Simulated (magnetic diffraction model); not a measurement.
# Magnetic line strength and moment in Tm₃Si₂S₈I

A calculated neutron powder pattern of Tm₃Si₂S₈I, monoclinic, space group C2/c (No. 15), a = 15.966 Å, b = 7.717 Å, c = 10.755 Å and β = 98.2°, at a wavelength of 2.0775 Å. The crystal is hypothetical, and its magnetic structure is assumed: cycloidal order with propagation vector (1/5, 0, 0), moments of 5.5 μ_B on Tm turning in the plane of a and c. The right-hand plot follows the strongest magnetic line shown, 1/5 0 0 at 1.5°, as the moment is made smaller. The grey line is a parabola through the largest moment.

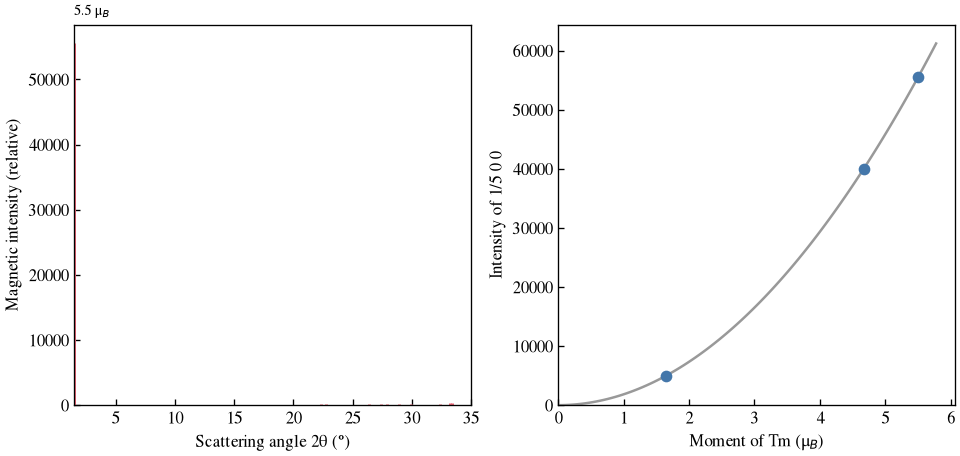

Magnetic intensity goes with the square of the moment: from 5.5 to 1.65 μ_B the moment falls to 30 % and the line to 9 %. Small moments are therefore hard to see with neutrons.
